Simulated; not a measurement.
# Molecular dynamics, with input and output: CH$_{5}$BF$_{2}$O (part 1 of 5)

The run: molecular dynamics of CH$_{5}$BF$_{2}$O. Method and program: RKS PBE-D4/def2-SVP.

It belongs to a series of runs on one base structure; here: dynamics from the highest image of the converged band.

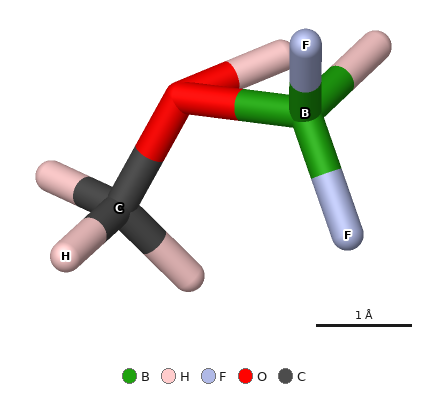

Figure 1. The starting structure (stick view, seen at a tilt). Bond lengths as drawn: B–F 1.35 to 1.36 Å, B–H 1.41 Å, B–O 1.55 Å, C–H 1.11 Å, C–O 1.43 Å and H–O 1.26 Å.

### Input file
```yaml
crystal:
  periodic: [false, false, false]
  atoms:
    - { symbol: B, position_ang: [-0.075878, -0.208567, 0.046816] }
    - { symbol: H, position_ang: [0.018084, 0.030806, 1.437195] }
    - { symbol: F, position_ang: [0.834129, 0.557307, -0.586822] }
    - { symbol: F, position_ang: [-1.374863, -0.096943, -0.324417] }
    - { symbol: O, position_ang: [0.39191, -1.67502, 0.22152] }
    - { symbol: C, position_ang: [-0.517691, -2.741407, -0.084332] }
    - { symbol: H, position_ang: [-0.132419, -3.667014, 0.384248] }
    - { symbol: H, position_ang: [-1.543713, -2.531411, 0.282343] }
    - { symbol: H, position_ang: [-0.555929, -2.881758, -1.182754] }
    - { symbol: H, position_ang: [0.238773, -0.994093, 1.265802] }
basis:
  gaussian: { orbitals: def2-SVP }
hamiltonian:
  xc: pbe
  dispersion: d4
md:
  timestep: 0.5
  n_steps: 200
  ensemble: nve
  temperature: 100.0
  initial_velocities: maxwell_boltzmann
  seed: 11289
```

Hardware: 2 threads of Arm Neoverse V2, 24 GiB of memory available, shared host.

Launched with:
```bash
dft run input.yaml --threads 2 --pin off --max-ram 3072MiB --backend cpu --events-out ev --progress --plain --runs-dir out
```

### The program's output
```
Engine: dft, aarch64-unknown-linux-gnu
Functional definition: PBE
  parameter kappa = 0.804
  parameter beta = 0.06672455060314922
  exchange = pbe_x(kappa = kappa, mu = beta*pi^2/3)
  correlation = pbe_c(beta = beta)
1041 factors; their error is unknown
mean field evaluation 1: about -9255.0574 eV, gradient 5.4e1 eV
mean field evaluation 2: about -9244.0584 eV, gradient 9.4e1 eV
mean field evaluation 4: about -9260.5184 eV, gradient 5.7e0 eV
mean field evaluation 8: about -9260.5666 eV, gradient 1.1e-1 eV
mean field evaluation 16: about -9260.5203 eV, gradient 1.5e-4 eV
mean field -9260.52028866 eV, -340.3178436023 hartree, gradient 1.6e-5 eV, S^2 0.000000; 0 other end points of the search recorded, 0 dependent functions left out
the calculation of the forces begins
reference -9260.52032136 eV, -340.3178448038 hartree; 21, 21 occupied and 74, 74 virtual orbitals, 1041 factors
md step     0: t =     0.00 fs  T =   100.0 K  F+E_penalty+E_count = -9260.66144350 eV  E_kin = 0.103408 eV  conserved = -9260.55803550 eV  (29 SCF iters)
these checks for a lower state are left out or cut short: starts, cluster_reference, orbital_swaps, neighbouring_geometries, increment
1041 factors; their error is unknown
mean field -9260.51866940 eV, -340.3177840956 hartree, gradient 1.2e-5 eV, S^2 0.000000; 0 other end points of the search recorded, 0 dependent functions left out
the calculation of the forces begins
reference -9260.51870206 eV, -340.3177852958 hartree; 21, 21 occupied and 74, 74 virtual orbitals, 1041 factors
md step     1: t =     0.50 fs  T =    98.4 K  F+E_penalty+E_count = -9260.65976123 eV  E_kin = 0.101752 eV  conserved = -9260.55800926 eV  (31 SCF iters)
[... from here on the SCF iterations and repeated set-up lines of each step are left out, up to the last step ...]
md step     2: t =     1.00 fs  T =    93.9 K  F+E_penalty+E_count = -9260.65508976 eV  E_kin = 0.097140 eV  conserved = -9260.55794941 eV  (32 SCF iters)
md step     3: t =     1.50 fs  T =    87.5 K  F+E_penalty+E_count = -9260.64835401 eV  E_kin = 0.090479 eV  conserved = -9260.55787454 eV  (31 SCF iters)
md step     4: t =     2.00 fs  T =    80.2 K  F+E_penalty+E_count = -9260.64072423 eV  E_kin = 0.082920 eV  conserved = -9260.55780468 eV  (31 SCF iters)
md step     5: t =     2.50 fs  T =    73.1 K  F+E_penalty+E_count = -9260.63330017 eV  E_kin = 0.075544 eV  conserved = -9260.55775607 eV  (32 SCF iters)
md step     6: t =     3.00 fs  T =    66.8 K  F+E_penalty+E_count = -9260.62685138 eV  E_kin = 0.069113 eV  conserved = -9260.55773796 eV  (32 SCF iters)
md step     7: t =     3.50 fs  T =    61.8 K  F+E_penalty+E_count = -9260.62166907 eV  E_kin = 0.063919 eV  conserved = -9260.55775039 eV  (33 SCF iters)
md step     8: t =     4.00 fs  T =    57.8 K  F+E_penalty+E_count = -9260.61755874 eV  E_kin = 0.059772 eV  conserved = -9260.55778647 eV  (32 SCF iters)
md step     9: t =     4.50 fs  T =    54.3 K  F+E_penalty+E_count = -9260.61396124 eV  E_kin = 0.056130 eV  conserved = -9260.55783103 eV  (32 SCF iters)
md step    10: t =     5.00 fs  T =    50.6 K  F+E_penalty+E_count = -9260.61018391 eV  E_kin = 0.052316 eV  conserved = -9260.55786750 eV  (33 SCF iters)
md step    11: t =     5.50 fs  T =    46.2 K  F+E_penalty+E_count = -9260.60567387 eV  E_kin = 0.047795 eV  conserved = -9260.55787931 eV  (33 SCF iters)
md step    12: t =     6.00 fs  T =    41.0 K  F+E_penalty+E_count = -9260.60027123 eV  E_kin = 0.042414 eV  conserved = -9260.55785707 eV  (33 SCF iters)
md step    13: t =     6.50 fs  T =    35.3 K  F+E_penalty+E_count = -9260.59434979 eV  E_kin = 0.036547 eV  conserved = -9260.55780301 eV  (33 SCF iters)
md step    14: t =     7.00 fs  T =    30.0 K  F+E_penalty+E_count = -9260.58877480 eV  E_kin = 0.031042 eV  conserved = -9260.55773279 eV  (33 SCF iters)
md step    15: t =     7.50 fs  T =    26.1 K  F+E_penalty+E_count = -9260.58465384 eV  E_kin = 0.026982 eV  conserved = -9260.55767154 eV  (25 SCF iters)
md step    16: t =     8.00 fs  T =    24.5 K  F+E_penalty+E_count = -9260.58294496 eV  E_kin = 0.025301 eV  conserved = -9260.55764418 eV  (24 SCF iters)
md step    17: t =     8.50 fs  T =    25.5 K  F+E_penalty+E_count = -9260.58407163 eV  E_kin = 0.026407 eV  conserved = -9260.55766420 eV  (24 SCF iters)
md step    18: t =     9.00 fs  T =    29.0 K  F+E_penalty+E_count = -9260.58771899 eV  E_kin = 0.029993 eV  conserved = -9260.55772604 eV  (25 SCF iters)
md step    19: t =     9.50 fs  T =    34.0 K  F+E_penalty+E_count = -9260.59291773 eV  E_kin = 0.035110 eV  conserved = -9260.55780792 eV  (30 SCF iters)
md step    20: t =    10.00 fs  T =    39.2 K  F+E_penalty+E_count = -9260.59838035 eV  E_kin = 0.040499 eV  conserved = -9260.55788151 eV  (32 SCF iters)
md step    21: t =    10.50 fs  T =    43.5 K  F+E_penalty+E_count = -9260.60293829 eV  E_kin = 0.045014 eV  conserved = -9260.55792417 eV  (32 SCF iters)
md step    22: t =    11.00 fs  T =    46.4 K  F+E_penalty+E_count = -9260.60589627 eV  E_kin = 0.047970 eV  conserved = -9260.55792662 eV  (31 SCF iters)
md step    23: t =    11.50 fs  T =    47.7 K  F+E_penalty+E_count = -9260.60718283 eV  E_kin = 0.049289 eV  conserved = -9260.55789423 eV  (32 SCF iters)
md step    24: t =    12.00 fs  T =    47.8 K  F+E_penalty+E_count = -9260.60727688 eV  E_kin = 0.049435 eV  conserved = -9260.55784229 eV  (31 SCF iters)
md step    25: t =    12.50 fs  T =    47.6 K  F+E_penalty+E_count = -9260.60697393 eV  E_kin = 0.049184 eV  conserved = -9260.55778956 eV  (32 SCF iters)
md step    26: t =    13.00 fs  T =    47.7 K  F+E_penalty+E_count = -9260.60709137 eV  E_kin = 0.049339 eV  conserved = -9260.55775264 eV  (30 SCF iters)
md step    27: t =    13.50 fs  T =    48.8 K  F+E_penalty+E_count = -9260.60820566 eV  E_kin = 0.050464 eV  conserved = -9260.55774176 eV  (32 SCF iters)
md step    28: t =    14.00 fs  T =    51.0 K  F+E_penalty+E_count = -9260.61048741 eV  E_kin = 0.052728 eV  conserved = -9260.55775913 eV  (32 SCF iters)
md step    29: t =    14.50 fs  T =    54.0 K  F+E_penalty+E_count = -9260.61366447 eV  E_kin = 0.055865 eV  conserved = -9260.55779989 eV  (32 SCF iters)
md step    30: t =    15.00 fs  T =    57.3 K  F+E_penalty+E_count = -9260.61710677 eV  E_kin = 0.059256 eV  conserved = -9260.55785078 eV  (31 SCF iters)
md step    31: t =    15.50 fs  T =    60.1 K  F+E_penalty+E_count = -9260.62001854 eV  E_kin = 0.062121 eV  conserved = -9260.55789717 eV  (31 SCF iters)
md step    32: t =    16.00 fs  T =    61.7 K  F+E_penalty+E_count = -9260.62168060 eV  E_kin = 0.063757 eV  conserved = -9260.55792330 eV  (31 SCF iters)
md step    33: t =    16.50 fs  T =    61.7 K  F+E_penalty+E_count = -9260.62169968 eV  E_kin = 0.063782 eV  conserved = -9260.55791724 eV  (32 SCF iters)
md step    34: t =    17.00 fs  T =    60.3 K  F+E_penalty+E_count = -9260.62019391 eV  E_kin = 0.062319 eV  conserved = -9260.55787512 eV  (31 SCF iters)
md step    35: t =    17.50 fs  T =    58.1 K  F+E_penalty+E_count = -9260.61784797 eV  E_kin = 0.060044 eV  conserved = -9260.55780438 eV  (31 SCF iters)
md step    36: t =    18.00 fs  T =    56.2 K  F+E_penalty+E_count = -9260.61579087 eV  E_kin = 0.058067 eV  conserved = -9260.55772357 eV  (31 SCF iters)
md step    37: t =    18.50 fs  T =    55.7 K  F+E_penalty+E_count = -9260.61530420 eV  E_kin = 0.057647 eV  conserved = -9260.55765674 eV  (31 SCF iters)
md step    38: t =    19.00 fs  T =    57.9 K  F+E_penalty+E_count = -9260.61744839 eV  E_kin = 0.059824 eV  conserved = -9260.55762400 eV  (32 SCF iters)
md step    39: t =    19.50 fs  T =    63.0 K  F+E_penalty+E_count = -9260.62275410 eV  E_kin = 0.065122 eV  conserved = -9260.55763227 eV  (29 SCF iters)
md step    40: t =    20.00 fs  T =    71.0 K  F+E_penalty+E_count = -9260.63111942 eV  E_kin = 0.073448 eV  conserved = -9260.55767119 eV  (32 SCF iters)
md step    41: t =    20.50 fs  T =    81.5 K  F+E_penalty+E_count = -9260.64196671 eV  E_kin = 0.084248 eV  conserved = -9260.55771835 eV  (31 SCF iters)
md step    42: t =    21.00 fs  T =    93.6 K  F+E_penalty+E_count = -9260.65458581 eV  E_kin = 0.096836 eV  conserved = -9260.55774940 eV  (31 SCF iters)
md step    43: t =    21.50 fs  T =   107.1 K  F+E_penalty+E_count = -9260.66850947 eV  E_kin = 0.110761 eV  conserved = -9260.55774845 eV  (32 SCF iters)
md step    44: t =    22.00 fs  T =   121.9 K  F+E_penalty+E_count = -9260.68376673 eV  E_kin = 0.126055 eV  conserved = -9260.55771218 eV  (30 SCF iters)
md step    45: t =    22.50 fs  T =   138.6 K  F+E_penalty+E_count = -9260.70093759 eV  E_kin = 0.143288 eV  conserved = -9260.55764992 eV  (30 SCF iters)
md step    46: t =    23.00 fs  T =   158.1 K  F+E_penalty+E_count = -9260.72101547 eV  E_kin = 0.163437 eV  conserved = -9260.55757834 eV  (29 SCF iters)
md step    47: t =    23.50 fs  T =   181.5 K  F+E_penalty+E_count = -9260.74515145 eV  E_kin = 0.187636 eV  conserved = -9260.55751558 eV  (30 SCF iters)
md step    48: t =    24.00 fs  T =   209.7 K  F+E_penalty+E_count = -9260.77437146 eV  E_kin = 0.216895 eV  conserved = -9260.55747659 eV  (30 SCF iters)
md step    49: t =    24.50 fs  T =   243.6 K  F+E_penalty+E_count = -9260.80934288 eV  E_kin = 0.251871 eV  conserved = -9260.55747185 eV  (30 SCF iters, 3 dispersion substeps)
md step    50: t =    25.00 fs  T =   283.1 K  F+E_penalty+E_count = -9260.85024331 eV  E_kin = 0.292742 eV  conserved = -9260.55750152 eV  (31 SCF iters, 3 dispersion substeps)
md step    51: t =    25.50 fs  T =   328.0 K  F+E_penalty+E_count = -9260.89673849 eV  E_kin = 0.339178 eV  conserved = -9260.55756082 eV  (31 SCF iters, 3 dispersion substeps)
md step    52: t =    26.00 fs  T =   377.6 K  F+E_penalty+E_count = -9260.94806990 eV  E_kin = 0.390431 eV  conserved = -9260.55763904 eV  (30 SCF iters, 3 dispersion substeps)
md step    53: t =    26.50 fs  T =   430.8 K  F+E_penalty+E_count = -9261.00322701 eV  E_kin = 0.445505 eV  conserved = -9260.55772231 eV  (31 SCF iters, 3 dispersion substeps)
md step    54: t =    27.00 fs  T =   486.8 K  F+E_penalty+E_count = -9261.06116946 eV  E_kin = 0.503375 eV  conserved = -9260.55779425 eV  (29 SCF iters, 3 dispersion substeps)
md step    55: t =    27.50 fs  T =   544.7 K  F+E_penalty+E_count = -9261.12106209 eV  E_kin = 0.563221 eV  conserved = -9260.55784130 eV  (30 SCF iters, 3 dispersion substeps)
md step    56: t =    28.00 fs  T =   604.0 K  F+E_penalty+E_count = -9261.18245500 eV  E_kin = 0.624598 eV  conserved = -9260.55785724 eV  (30 SCF iters, 3 dispersion substeps)
md step    57: t =    28.50 fs  T =   664.8 K  F+E_penalty+E_count = -9261.24533623 eV  E_kin = 0.687486 eV  conserved = -9260.55784993 eV  (30 SCF iters, 3 dispersion substeps)
md step    58: t =    29.00 fs  T =   727.4 K  F+E_penalty+E_count = -9261.30998869 eV  E_kin = 0.752146 eV  conserved = -9260.55784249 eV  (29 SCF iters, 3 dispersion substeps)
md step    59: t =    29.50 fs  T =   791.8 K  F+E_penalty+E_count = -9261.37663930 eV  E_kin = 0.818771 eV  conserved = -9260.55786843 eV  (28 SCF iters, 3 dispersion substeps)
md step    60: t =    30.00 fs  T =   857.8 K  F+E_penalty+E_count = -9261.44497751 eV  E_kin = 0.887024 eV  conserved = -9260.55795377 eV  (30 SCF iters, 3 dispersion substeps)
md step    61: t =    30.50 fs  T =   924.2 K  F+E_penalty+E_count = -9261.51377176 eV  E_kin = 0.955672 eV  conserved = -9260.55809955 eV  (29 SCF iters, 3 dispersion substeps)
md step    62: t =    31.00 fs  T =   988.9 K  F+E_penalty+E_count = -9261.58085451 eV  E_kin = 1.022579 eV  conserved = -9260.55827525 eV  (30 SCF iters, 3 dispersion substeps)
md step    63: t =    31.50 fs  T =  1049.4 K  F+E_penalty+E_count = -9261.64358292 eV  E_kin = 1.085151 eV  conserved = -9260.55843223 eV  (31 SCF iters, 3 dispersion substeps)
md step    64: t =    32.00 fs  T =  1103.4 K  F+E_penalty+E_count = -9261.69958199 eV  E_kin = 1.141053 eV  conserved = -9260.55852857 eV  (30 SCF iters, 3 dispersion substeps)
md step    65: t =    32.50 fs  T =  1149.7 K  F+E_penalty+E_count = -9261.74739934 eV  E_kin = 1.188852 eV  conserved = -9260.55854709 eV  (30 SCF iters, 3 dispersion substeps)
md step    66: t =    33.00 fs  T =  1187.8 K  F+E_penalty+E_count = -9261.78677923 eV  E_kin = 1.228279 eV  conserved = -9260.55849994 eV  (29 SCF iters, 3 dispersion substeps)
md step    67: t =    33.50 fs  T =  1218.5 K  F+E_penalty+E_count = -9261.81848895 eV  E_kin = 1.260071 eV  conserved = -9260.55841789 eV  (28 SCF iters, 3 dispersion substeps)
md step    68: t =    34.00 fs  T =  1243.1 K  F+E_penalty+E_count = -9261.84384823 eV  E_kin = 1.285513 eV  conserved = -9260.55833526 eV  (28 SCF iters, 3 dispersion substeps)
md step    69: t =    34.50 fs  T =  1262.9 K  F+E_penalty+E_count = -9261.86419841 eV  E_kin = 1.305923 eV  conserved = -9260.55827576 eV  (28 SCF iters, 3 dispersion substeps)
md step    70: t =    35.00 fs  T =  1278.7 K  F+E_penalty+E_count = -9261.88052676 eV  E_kin = 1.322282 eV  conserved = -9260.55824478 eV  (28 SCF iters, 3 dispersion substeps)
md step    71: t =    35.50 fs  T =  1291.1 K  F+E_penalty+E_count = -9261.89336825 eV  E_kin = 1.335138 eV  conserved = -9260.55823013 eV  (29 SCF iters, 3 dispersion substeps)
md step    72: t =    36.00 fs  T =  1300.4 K  F+E_penalty+E_count = -9261.90297917 eV  E_kin = 1.344766 eV  conserved = -9260.55821288 eV  (28 SCF iters, 3 dispersion substeps)
md step    73: t =    36.50 fs  T =  1306.9 K  F+E_penalty+E_count = -9261.90963798 eV  E_kin = 1.351460 eV  conserved = -9260.55817751 eV  (27 SCF iters, 3 dispersion substeps)
md step    74: t =    37.00 fs  T =  1311.1 K  F+E_penalty+E_count = -9261.91387636 eV  E_kin = 1.355752 eV  conserved = -9260.55812466 eV  (29 SCF iters, 3 dispersion substeps)
md step    75: t =    37.50 fs  T =  1313.6 K  F+E_penalty+E_count = -9261.91647720 eV  E_kin = 1.358408 eV  conserved = -9260.55806917 eV  (28 SCF iters, 3 dispersion substeps)
md step    76: t =    38.00 fs  T =  1315.4 K  F+E_penalty+E_count = -9261.91826826 eV  E_kin = 1.360243 eV  conserved = -9260.55802565 eV  (29 SCF iters, 3 dispersion substeps)
md step    77: t =    38.50 fs  T =  1317.0 K  F+E_penalty+E_count = -9261.91990876 eV  E_kin = 1.361911 eV  conserved = -9260.55799730 eV  (29 SCF iters, 3 dispersion substeps)
md step    78: t =    39.00 fs  T =  1318.9 K  F+E_penalty+E_count = -9261.92184223 eV  E_kin = 1.363866 eV  conserved = -9260.55797640 eV  (30 SCF iters, 3 dispersion substeps)
md step    79: t =    39.50 fs  T =  1321.4 K  F+E_penalty+E_count = -9261.92440589 eV  E_kin = 1.366450 eV  conserved = -9260.55795617 eV  (27 SCF iters, 3 dispersion substeps)
md step    80: t =    40.00 fs  T =  1324.8 K  F+E_penalty+E_count = -9261.92791112 eV  E_kin = 1.369966 eV  conserved = -9260.55794515 eV  (30 SCF iters, 3 dispersion substeps)
md step    81: t =    40.50 fs  T =  1329.2 K  F+E_penalty+E_count = -9261.93250229 eV  E_kin = 1.374536 eV  conserved = -9260.55796581 eV  (28 SCF iters, 3 dispersion substeps)
md step    82: t =    41.00 fs  T =  1334.3 K  F+E_penalty+E_count = -9261.93782557 eV  E_kin = 1.379790 eV  conserved = -9260.55803579 eV  (29 SCF iters, 3 dispersion substeps)
md step    83: t =    41.50 fs  T =  1339.0 K  F+E_penalty+E_count = -9261.94276746 eV  E_kin = 1.384616 eV  conserved = -9260.55815157 eV  (28 SCF iters, 3 dispersion substeps)
md step    84: t =    42.00 fs  T =  1341.5 K  F+E_penalty+E_count = -9261.94549730 eV  E_kin = 1.387209 eV  conserved = -9260.55828803 eV  (29 SCF iters, 3 dispersion substeps)
md step    85: t =    42.50 fs  T =  1339.8 K  F+E_penalty+E_count = -9261.94383459 eV  E_kin = 1.385423 eV  conserved = -9260.55841112 eV  (30 SCF iters, 3 dispersion substeps)
md step    86: t =    43.00 fs  T =  1331.9 K  F+E_penalty+E_count = -9261.93579274 eV  E_kin = 1.377307 eV  conserved = -9260.55848526 eV  (29 SCF iters, 3 dispersion substeps)
md step    87: t =    43.50 fs  T =  1316.8 K  F+E_penalty+E_count = -9261.92014460 eV  E_kin = 1.361661 eV  conserved = -9260.55848377 eV  (29 SCF iters, 3 dispersion substeps)
md step    88: t =    44.00 fs  T =  1294.3 K  F+E_penalty+E_count = -9261.89684379 eV  E_kin = 1.338444 eV  conserved = -9260.55839944 eV  (29 SCF iters, 3 dispersion substeps)
md step    89: t =    44.50 fs  T =  1265.7 K  F+E_penalty+E_count = -9261.86713277 eV  E_kin = 1.308880 eV  conserved = -9260.55825268 eV  (30 SCF iters, 3 dispersion substeps)
md step    90: t =    45.00 fs  T =  1233.1 K  F+E_penalty+E_count = -9261.83322800 eV  E_kin = 1.275142 eV  conserved = -9260.55808648 eV  (30 SCF iters, 3 dispersion substeps)
md step    91: t =    45.50 fs  T =  1198.9 K  F+E_penalty+E_count = -9261.79765809 eV  E_kin = 1.239709 eV  conserved = -9260.55794906 eV  (30 SCF iters, 3 dispersion substeps)
md step    92: t =    46.00 fs  T =  1165.0 K  F+E_penalty+E_count = -9261.76253068 eV  E_kin = 1.204661 eV  conserved = -9260.55786949 eV  (29 SCF iters, 3 dispersion substeps)
md step    93: t =    46.50 fs  T =  1132.6 K  F+E_penalty+E_count = -9261.72908830 eV  E_kin = 1.171244 eV  conserved = -9260.55784426 eV  (29 SCF iters, 3 dispersion substeps)
md step    94: t =    47.00 fs  T =  1102.3 K  F+E_penalty+E_count = -9261.69775472 eV  E_kin = 1.139910 eV  conserved = -9260.55784443 eV  (29 SCF iters, 3 dispersion substeps)
md step    95: t =    47.50 fs  T =  1074.1 K  F+E_penalty+E_count = -9261.66856725 eV  E_kin = 1.110730 eV  conserved = -9260.55783724 eV  (29 SCF iters, 3 dispersion substeps)
md step    96: t =    48.00 fs  T =  1048.2 K  F+E_penalty+E_count = -9261.64168054 eV  E_kin = 1.083878 eV  conserved = -9260.55780246 eV  (29 SCF iters, 3 dispersion substeps)
md step    97: t =    48.50 fs  T =  1025.0 K  F+E_penalty+E_count = -9261.61767977 eV  E_kin = 1.059941 eV  conserved = -9260.55773841 eV  (28 SCF iters, 3 dispersion substeps)
md step    98: t =    49.00 fs  T =  1005.7 K  F+E_penalty+E_count = -9261.59761483 eV  E_kin = 1.039959 eV  conserved = -9260.55765553 eV  (28 SCF iters, 3 dispersion substeps)
md step    99: t =    49.50 fs  T =   991.5 K  F+E_penalty+E_count = -9261.58282241 eV  E_kin = 1.025250 eV  conserved = -9260.55757240 eV  (31 SCF iters, 3 dispersion substeps)
md step   100: t =    50.00 fs  T =   983.6 K  F+E_penalty+E_count = -9261.57463423 eV  E_kin = 1.017126 eV  conserved = -9260.55750783 eV  (31 SCF iters, 3 dispersion substeps)
md step   101: t =    50.50 fs  T =   983.1 K  F+E_penalty+E_count = -9261.57407225 eV  E_kin = 1.016594 eV  conserved = -9260.55747787 eV  (31 SCF iters, 3 dispersion substeps)
md step   102: t =    51.00 fs  T =   990.4 K  F+E_penalty+E_count = -9261.58159418 eV  E_kin = 1.024103 eV  conserved = -9260.55749150 eV  (31 SCF iters, 3 dispersion substeps)
md step   103: t =    51.50 fs  T =  1005.2 K  F+E_penalty+E_count = -9261.59695763 eV  E_kin = 1.039410 eV  conserved = -9260.55754767 eV  (30 SCF iters, 3 dispersion substeps)
md step   104: t =    52.00 fs  T =  1026.6 K  F+E_penalty+E_count = -9261.61924494 eV  E_kin = 1.061608 eV  conserved = -9260.55763668 eV  (29 SCF iters, 3 dispersion substeps)
md step   105: t =    52.50 fs  T =  1053.4 K  F+E_penalty+E_count = -9261.64701418 eV  E_kin = 1.089267 eV  conserved = -9260.55774734 eV  (31 SCF iters, 3 dispersion substeps)
md step   106: t =    53.00 fs  T =  1083.7 K  F+E_penalty+E_count = -9261.67847625 eV  E_kin = 1.120605 eV  conserved = -9260.55787105 eV  (31 SCF iters, 3 dispersion substeps)
md step   107: t =    53.50 fs  T =  1115.6 K  F+E_penalty+E_count = -9261.71163990 eV  E_kin = 1.153641 eV  conserved = -9260.55799882 eV  (31 SCF iters, 3 dispersion substeps)
md step   108: t =    54.00 fs  T =  1147.3 K  F+E_penalty+E_count = -9261.74447272 eV  E_kin = 1.186359 eV  conserved = -9260.55811369 eV  (31 SCF iters, 3 dispersion substeps)
md step   109: t =    54.50 fs  T =  1176.9 K  F+E_penalty+E_count = -9261.77517742 eV  E_kin = 1.216986 eV  conserved = -9260.55819092 eV  (30 SCF iters, 3 dispersion substeps)
md step   110: t =    55.00 fs  T =  1203.3 K  F+E_penalty+E_count = -9261.80256999 eV  E_kin = 1.244359 eV  conserved = -9260.55821081 eV  (29 SCF iters, 3 dispersion substeps)
```

Cost: the PBE-D4/def2-SVP dynamics run behind this (10 atoms in its input) took 4.4 min of wall time on 2 threads of Arm Neoverse V2. The machine was shared, so the time is rough. The program was a development build.
